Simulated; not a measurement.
# GaPbF3 (element-swapped structure): how the settings move a single-point run

How sensitive is a single-point run of GaPbF3 (element-swapped structure) to its settings? A reference run comes first, then four runs with altered input.

Method: reference: DFT PBE, plane waves, PAW, scalar-relativistic, no spin polarisation.

**1. The starting structure**

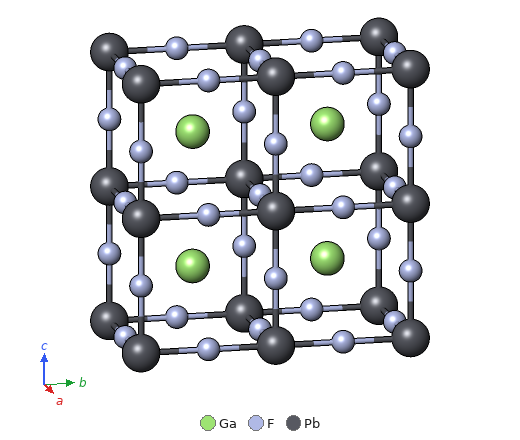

The starting structure, seen slightly off an axis (gallium green, fluorine light blue, lead dark grey). 1×2×2 cells are drawn. Atoms on the faces are drawn again on the opposite ones.

Coordinates:

```cif
data_structure
_symmetry_space_group_name_H-M 'P 1'
_symmetry_Int_Tables_number 1
_cell_length_a 4.2986
_cell_length_b 4.2986
_cell_length_c 4.2986
_cell_angle_alpha 90.000
_cell_angle_beta 90.000
_cell_angle_gamma 90.000
_cell_volume 79.43
loop_
_atom_site_label
_atom_site_type_symbol
_atom_site_fract_x
_atom_site_fract_y
_atom_site_fract_z
_atom_site_occupancy
Ga1 Ga 0.50000 0.50000 0.50000 1
F1 F 0.50000 0.00000 0.00000 1
F2 F 0.00000 0.50000 0.00000 1
F3 F 0.00000 0.00000 0.50000 1
Pb1 Pb 0.00000 0.00000 0.00000 1
```

**2. Baseline**

input.yaml

```yaml
crystal:
  lattice:
    - [4.29857, 0.0, 0.0]
    - [0.0, 4.29857, 0.0]
    - [0.0, 0.0, 4.29857]
  atoms:
    - { symbol: Ga, position: [0.5, 0.5, 0.5] }
    - { symbol: F, position: [0.5, 0.0, 0.0] }
    - { symbol: F, position: [0.0, 0.5, 0.0] }
    - { symbol: F, position: [0.0, 0.0, 0.5] }
    - { symbol: Pb, position: [0.0, 0.0, 0.0] }
  symmetry: { tolerance: 0.0003 }
kpoints:
  mp_grid: { grid: [4, 4, 4], shift: [0, 0, 0] }
magnetization:
  spin_polarized: false
scf:
  occupations: { method: gaussian, width: 0.1929 }
hamiltonian:
  pseudopotentials: { kind: paw }
  xc: pbe
basis:
  ecutwfc: 420
output:
  forces: true
  stress: true
  eigenvalues: true
```

Run with:

```console
> dft run input.yaml --threads 1 --pin off --max-ram 2560MiB --backend cpu --events-out ev --progress --plain --runs-dir out
```

The log of the run (excerpt; [...] marks lines left out):

```text
Warning: RAYON_NUM_THREADS=1 ignored (pool sized by the plan → 1); use --threads N
[...]
Pseudopotentials: kind: paw
Pseudopotential: Ga, paw, valence charge 13, recommended cutoff 420 eV (normal), Ga.paw
Pseudopotential: F, paw, valence charge 7, recommended cutoff 420 eV (normal), F.paw
Pseudopotential: Pb, paw, valence charge 14, recommended cutoff 420 eV (normal), Pb.paw
Functional definition: PBE
[...]
Crystal: 5 atoms, lattice volume = 79.428 Å³
Basis set: ecut = 420 eV, 1551 PW (Γ), exchange–correlation on 60×60×60 points (8 copies of the dense FFT grid, shifted against one another)
Bands: 29, of which v1, the nominal top of the filled ones, is band 24 counted from 1 (23 counted from 0)
Symmetry: 48 space group operations
Space group: Pm-3m (ITA 221), of the structure as read, at distance tolerance 1.3e-3 Å
k-points: 10 of 64
[...]
SCF iter   1: F=—  HF=-18113.150283 eV  |F-HF|=—  |Δ(HF+E_count)|=         —  Δρ=9.73e-3  dr2=1.24e-1  ethr=1.77e-3  ⟨swp⟩=5.9  Hψ=1205  notcnv=0
[...]
SCF iter   9: F=-18113.104610 eV  HF=-18113.104610 eV  |F-HF|=2.82e-8  |Δ(HF+E_count)|=   5.06e-8  Δρ=6.84e-6  dr2=6.17e-8  ethr=2.08e-10  ⟨swp⟩=7.1  Hψ=1378  notcnv=0
[...]
SCF converged after 9 iterations
Free energy (F): -18113.104610 eV
[...]
E sigma→0 (E₀):  -18113.096216 eV
Entropy (-TS):   -0.016788 eV (-3.358 meV/atom)
Fermi energy:    9.367497 eV
[...]
--- Forces (eV/Å), atoms counted from 1 ---
  atom   1  Ga     0.00000000     0.00000000     0.00000000
  atom   2  F      0.00000000    -0.00000000     0.00000000
  atom   3  F      0.00000000     0.00000000    -0.00000000
  atom   4  F      0.00000000    -0.00000000     0.00000000
  atom   5  Pb    -0.00000000    -0.00000000     0.00000000
[...]
--- Stress (GPa, compression-positive) ---
       28.797854       0.000000       0.000000
        0.000000      28.797854       0.000000
        0.000000       0.000000      28.797854
  P = ⅓ Tr σ = 28.7979 GPa (287.979 kbar)
--- Band table (eV; the first three rows and the last of 10) ---
[...]
```

It took 1.7 s on 1 thread of Arm Neoverse V2, shared host; peak memory 0.32 GiB.

**3. Changed: occupations.method cold, occupations.width 0.025, xc_grid 2**

Changes to input.yaml since step 2:

```diff
@@ -17,3 +17,3 @@
 scf:
-  occupations: { method: gaussian, width: 0.1929 }
+  occupations: { method: cold, width: 0.025 }
 hamiltonian:
@@ -23,2 +23,3 @@
   ecutwfc: 420
+  xc_grid: 2
 output:
@@ -27 +28,5 @@
   eigenvalues: true
+  write_density: true
+  write_potential: true
+  elf: true
+  volumetric_format: npy
```

Run with:

```console
> dft run input.yaml --threads 1 --pin off --max-ram 2560MiB --backend cpu --events-out ev --progress --plain --runs-dir out
```

The log of the run (excerpt; [...] marks lines left out):

```text
Warning: RAYON_NUM_THREADS=1 ignored (pool sized by the plan → 1); use --threads N
[...]
Pseudopotentials: kind: paw
Pseudopotential: Ga, paw, valence charge 13, recommended cutoff 420 eV (normal), Ga.paw
Pseudopotential: F, paw, valence charge 7, recommended cutoff 420 eV (normal), F.paw
Pseudopotential: Pb, paw, valence charge 14, recommended cutoff 420 eV (normal), Pb.paw
Functional definition: PBE
[...]
Crystal: 5 atoms, lattice volume = 79.428 Å³
Basis set: ecut = 420 eV, 1551 PW (Γ), exchange–correlation on 60×60×60 points (8 copies of the dense FFT grid, shifted against one another)
Bands: 29, of which v1, the nominal top of the filled ones, is band 24 counted from 1 (23 counted from 0)
Symmetry: 48 space group operations
Space group: Pm-3m (ITA 221), of the structure as read, at distance tolerance 1.3e-3 Å
k-points: 10 of 64
[...]
SCF converged after 8 iterations
Stability not checked: this state was not tested for a lower state beside it, because cold or Methfessel-Paxton smearing, or corrected tetrahedra, fill the levels in a way that the test cannot read (fill_not_monotonic; see scf.lower_state_search)
Free energy (F): -18113.094965 eV
[...]
E sigma→0 (E₀):  -18113.094768 eV
Entropy (-TS):   -0.000590 eV (-0.118 meV/atom)
Fermi energy:    9.423315 eV
[...]
--- Forces (eV/Å), atoms counted from 1 ---
  atom   1  Ga     0.00000000    -0.00000000     0.00000000
  atom   2  F      0.00000000    -0.00000000     0.00000000
  atom   3  F      0.00000000     0.00000000    -0.00000000
  atom   4  F      0.00000000    -0.00000000     0.00000000
  atom   5  Pb    -0.00000000    -0.00000000    -0.00000000
[...]
--- Stress (GPa, compression-positive) ---
       29.145096       0.000000       0.000000
        0.000000      29.145096       0.000000
        0.000000       0.000000      29.145096
  P = ⅓ Tr σ = 29.1451 GPa (291.451 kbar)
--- Band table (eV; the first three rows and the last of 10) ---
[...]
```

It took 2.2 s on 1 thread of Arm Neoverse V2, shared host; peak memory 0.33 GiB.

Changing the smearing moves the energy by +0.3 meV/atom (σ→0 values), and the pressure goes from 28.8 to 29.1 GPa.

**4. Changed: mixing.algorithm anderson, mixing.beta 0.5, xc revpbe, ecutrho_ratio 12**

Changes to input.yaml since step 2:

```diff
@@ -18,7 +18,9 @@
   occupations: { method: gaussian, width: 0.1929 }
+  mixing: { algorithm: anderson, beta: 0.5 }
 hamiltonian:
   pseudopotentials: { kind: paw }
-  xc: pbe
+  xc: revpbe
 basis:
   ecutwfc: 420
+  ecutrho_ratio: 12
 output:
```

Run with:

```console
> dft run input.yaml --threads 1 --pin off --max-ram 2560MiB --backend cpu --events-out ev --progress --plain --runs-dir out
```

The log of the run (excerpt; [...] marks lines left out):

```text
Warning: RAYON_NUM_THREADS=1 ignored (pool sized by the plan → 1); use --threads N
[...]
Pseudopotentials: kind: paw
Pseudopotential: Ga, paw, valence charge 13, recommended cutoff 420 eV (normal), Ga.paw
Pseudopotential: F, paw, valence charge 7, recommended cutoff 420 eV (normal), F.paw
Pseudopotential: Pb, paw, valence charge 14, recommended cutoff 420 eV (normal), Pb.paw
Functional definition: revPBE
[...]
Crystal: 5 atoms, lattice volume = 79.428 Å³
Basis set: ecut = 420 eV, 1551 PW (Γ), exchange–correlation on 100×100×100 points (8 copies of the dense FFT grid, shifted against one another)
Bands: 29, of which v1, the nominal top of the filled ones, is band 24 counted from 1 (23 counted from 0)
Symmetry: 48 space group operations
Space group: Pm-3m (ITA 221), of the structure as read, at distance tolerance 1.3e-3 Å
k-points: 10 of 64
[...]
SCF converged after 10 iterations
Stability not checked: this state was not tested for a lower state beside it, because the mixer in use, unlike msr1, does not test its closes by its own steps (another_mixer; see scf.mixing.algorithm and scf.lower_state_search)
Free energy (F): -18132.249356 eV
[...]
E sigma→0 (E₀):  -18132.241504 eV
Entropy (-TS):   -0.015705 eV (-3.141 meV/atom)
Fermi energy:    9.550140 eV
[...]
--- Forces (eV/Å), atoms counted from 1 ---
  atom   1  Ga     0.00000000     0.00000000     0.00000000
  atom   2  F     -0.00000000    -0.00000000     0.00000000
  atom   3  F      0.00000000     0.00000000     0.00000000
  atom   4  F      0.00000000     0.00000000     0.00000000
  atom   5  Pb    -0.00000000    -0.00000000    -0.00000000
[...]
--- Stress (GPa, compression-positive) ---
       31.457279       0.000000       0.000000
        0.000000      31.457279       0.000000
        0.000000       0.000000      31.457279
  P = ⅓ Tr σ = 31.4573 GPa (314.573 kbar)
--- Band table (eV; the first three rows and the last of 10) ---
[...]
```

It took 2.5 s on 1 thread of Arm Neoverse V2, shared host; peak memory 0.44 GiB.

A change of functional puts the total energy on another scale; the pressure goes from 28.8 to 31.5 GPa. The numerical grids changed too. Cost: 10 SCF cycles against 9, 2.5 s against 1.7 s.

**5. Changed: symmetry.detect false, mp_grid.grid [1, 1, 1], eigensolver.kind davidson, basis.precision f64, tolerance left out**

Changes to input.yaml since step 2:

```diff
@@ -11,5 +11,5 @@
     - { symbol: Pb, position: [0.0, 0.0, 0.0] }
-  symmetry: { tolerance: 0.0003 }
+  symmetry: { detect: false }
 kpoints:
-  mp_grid: { grid: [4, 4, 4], shift: [0, 0, 0] }
+  mp_grid: { grid: [1, 1, 1], shift: [0, 0, 0] }
 magnetization:
@@ -18,2 +18,3 @@
   occupations: { method: gaussian, width: 0.1929 }
+  eigensolver: { kind: davidson }
 hamiltonian:
@@ -23,2 +24,3 @@
   ecutwfc: 420
+  precision: f64
 output:
```

Run with:

```console
> dft run input.yaml --threads 1 --pin off --max-ram 2560MiB --backend cpu --events-out ev --progress --plain --runs-dir out
```

The log of the run (excerpt; [...] marks lines left out):

```text
Warning: RAYON_NUM_THREADS=1 ignored (pool sized by the plan → 1); use --threads N
[...]
Pseudopotentials: kind: paw
Pseudopotential: Ga, paw, valence charge 13, recommended cutoff 420 eV (normal), Ga.paw
Pseudopotential: F, paw, valence charge 7, recommended cutoff 420 eV (normal), F.paw
Pseudopotential: Pb, paw, valence charge 14, recommended cutoff 420 eV (normal), Pb.paw
Functional definition: PBE
[...]
Crystal: 5 atoms, lattice volume = 79.428 Å³
Basis set: ecut = 420 eV, 1551 PW (Γ), exchange–correlation on 60×60×60 points (8 copies of the dense FFT grid, shifted against one another)
Bands: 29, of which v1, the nominal top of the filled ones, is band 24 counted from 1 (23 counted from 0)
Symmetry: 1 space group operations
k-points: 1
[...]
SCF iter   1: F=—  HF=-18120.233080 eV  |F-HF|=—  |Δ(HF+E_count)|=         —  Δρ=2.98e-2  dr2=8.53e-1  ethr=1.77e-3  ⟨swp⟩=12.0  Hψ=123  notcnv=0
[...]
SCF iter  10: F=-18119.820555 eV  HF=-18119.820554 eV  |F-HF|=3.54e-8  |Δ(HF+E_count)|=   3.01e-7  Δρ=5.93e-6  dr2=2.19e-8  ethr=7.21e-10  ⟨swp⟩=4.0  Hψ=68  notcnv=0
[...]
SCF converged after 10 iterations
Free energy (F): -18119.820555 eV
[...]
E sigma→0 (E₀):  -18119.820555 eV
Fermi energy:    7.884714 eV
[...]
--- Forces (eV/Å), atoms counted from 1 ---
  atom   1  Ga    -0.00000450     0.00000304     0.00000422
  atom   2  F     -0.00000040    -0.00000010     0.00000023
  atom   3  F      0.00000028     0.00000315     0.00000123
  atom   4  F      0.00000062    -0.00000038    -0.00000038
  atom   5  Pb    -0.00000079     0.00000052    -0.00000137
[...]
--- Stress (GPa, compression-positive) ---
       14.358211      -0.000001       0.000009
       -0.000001      14.358194      -0.000001
        0.000009      -0.000001      14.358288
  P = ⅓ Tr σ = 14.3582 GPa (143.582 kbar)
--- Band table (eV) ---
[...]
```

It took 0.85 s on 1 thread of Arm Neoverse V2, shared host; peak memory 0.28 GiB.

Changing the use of symmetry, k-point mesh, solver and arithmetic precision moves the energy by -1.34 eV/atom, and the pressure goes from 28.8 to 14.4 GPa and a gap of 6.48 eV opens on the mesh. The energy is not variational in the mesh, so the sign tells nothing. Of the settings changed, the mesh is the one that moves energies this far. A gap read on a mesh depends on which points the mesh holds, and a coarse mesh shifts the density too. Cost: 10 SCF cycles against 9, 0.85 s against 1.7 s. These settings are too coarse to quote as the system's properties.

**6. Changing settings: eigensolver.kind davidson, chi_scale 0.3, xc_grid 2**

Changes to input.yaml since step 2:

```diff
@@ -18,2 +18,4 @@
   occupations: { method: gaussian, width: 0.1929 }
+  eigensolver: { kind: davidson }
+  initial_density: { chi_scale: 0.3 }
 hamiltonian:
@@ -23,2 +25,3 @@
   ecutwfc: 420
+  xc_grid: 2
 output:
@@ -27 +30,5 @@
   eigenvalues: true
+  write_density: true
+  write_potential: true
+  elf: true
+  volumetric_format: npy
```

Run with:

```console
> dft run input.yaml --threads 1 --pin off --max-ram 2560MiB --backend cpu --events-out ev --progress --plain --runs-dir out
```

The log of the run (excerpt; [...] marks lines left out):

```text
Warning: RAYON_NUM_THREADS=1 ignored (pool sized by the plan → 1); use --threads N
[...]
Pseudopotentials: kind: paw
Pseudopotential: Ga, paw, valence charge 13, recommended cutoff 420 eV (normal), Ga.paw
Pseudopotential: F, paw, valence charge 7, recommended cutoff 420 eV (normal), F.paw
Pseudopotential: Pb, paw, valence charge 14, recommended cutoff 420 eV (normal), Pb.paw
Functional definition: PBE
[...]
Crystal: 5 atoms, lattice volume = 79.428 Å³
Basis set: ecut = 420 eV, 1551 PW (Γ), exchange–correlation on 60×60×60 points (8 copies of the dense FFT grid, shifted against one another)
Bands: 29, of which v1, the nominal top of the filled ones, is band 24 counted from 1 (23 counted from 0)
Symmetry: 48 space group operations
Space group: Pm-3m (ITA 221), of the structure as read, at distance tolerance 1.3e-3 Å
k-points: 10 of 64
[...]
SCF iter   1: F=—  HF=-18223.483524 eV  |F-HF|=—  |Δ(HF+E_count)|=         —  Δρ=7.51e-1  dr2=5.60e2  ethr=1.00e-1  ⟨swp⟩=4.9  Hψ=1032  notcnv=0
[...]
SCF iter  10: F=-18113.104610 eV  HF=-18113.104610 eV  |F-HF|=1.46e-10  |Δ(HF+E_count)|=   1.01e-6  Δρ=1.14e-5  dr2=8.80e-8  ethr=6.93e-9  ⟨swp⟩=3.9  Hψ=694  notcnv=0
[...]
SCF converged after 10 iterations
Free energy (F): -18113.104610 eV
[...]
E sigma→0 (E₀):  -18113.096214 eV
Entropy (-TS):   -0.016792 eV (-3.358 meV/atom)
Fermi energy:    9.367459 eV
[...]
--- Forces (eV/Å), atoms counted from 1 ---
  atom   1  Ga     0.00000000    -0.00000000    -0.00000000
  atom   2  F      0.00000000    -0.00000000    -0.00000000
  atom   3  F      0.00000000     0.00000000     0.00000000
  atom   4  F      0.00000000     0.00000000     0.00000000
  atom   5  Pb    -0.00000000    -0.00000000    -0.00000000
[...]
--- Stress (GPa, compression-positive) ---
       28.798361       0.000000       0.000000
        0.000000      28.798361       0.000000
        0.000000       0.000000      28.798361
  P = ⅓ Tr σ = 28.7984 GPa (287.984 kbar)
--- Band table (eV; the first three rows and the last of 10) ---
[...]
```

Wall time 2.8 s (1 thread of Arm Neoverse V2, shared host); peak memory 0.31 GiB.

The changed solver and start doesn't alter the result here (within 0.5 meV/atom).

**7. All runs together**

```csv
run,ending,energy change,pressure (GPa),gap (eV),force (eV/Å),cycles,time
reference,converged,0,28.8,0.00,0.00,9,1.7 s
"1: occupations.method cold, occupations.width 0.025, xc_grid 2",converged,+0.3 meV/atom (σ→0),29.1,0.00,0.00,8,2.2 s
"2: mixing.algorithm anderson, mixing.beta 0.5, xc revpbe, ecutrho_ratio 12",converged,not comparable,31.5,0.00,0.00,10,2.5 s
"3: symmetry.detect false, mp_grid.grid [1, 1, 1], eigensolver.kind davidson, basis.precision f64, tolerance left out",converged,-1.34 eV/atom,14.4,6.48,0.00,10,0.85 s
"4: eigensolver.kind davidson, chi_scale 0.3, xc_grid 2",converged,0.0 meV/atom,28.8,0.00,0.00,10,2.8 s
```

Times don't compare one to one where runs were asked for different outputs or read a saved state (see the inputs); cycles may leave out searches for a lower state.

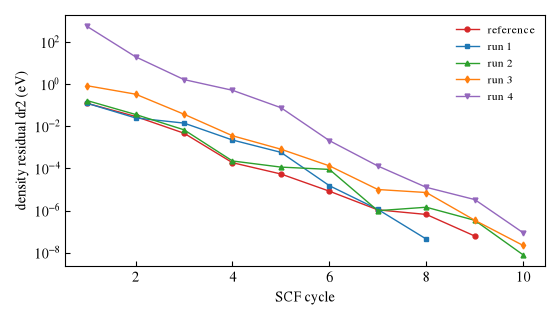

Residual by cycle in the longest SCF loop of each run; runs are numbered as in the table.

The structure is not at rest: the sound run finds 29 GPa, so these are no properties of the relaxed crystal. 

The reference has limits of its own: its mesh is coarse for a cell with so small a gap or none; the structure is made up and not relaxed.

These are semilocal Kohn-Sham gaps, which aren't the measured quantity. Such gaps usually fall short of the measured ones; spin-orbit coupling, left out here, narrows gaps with Pb, so the two errors partly cancel.
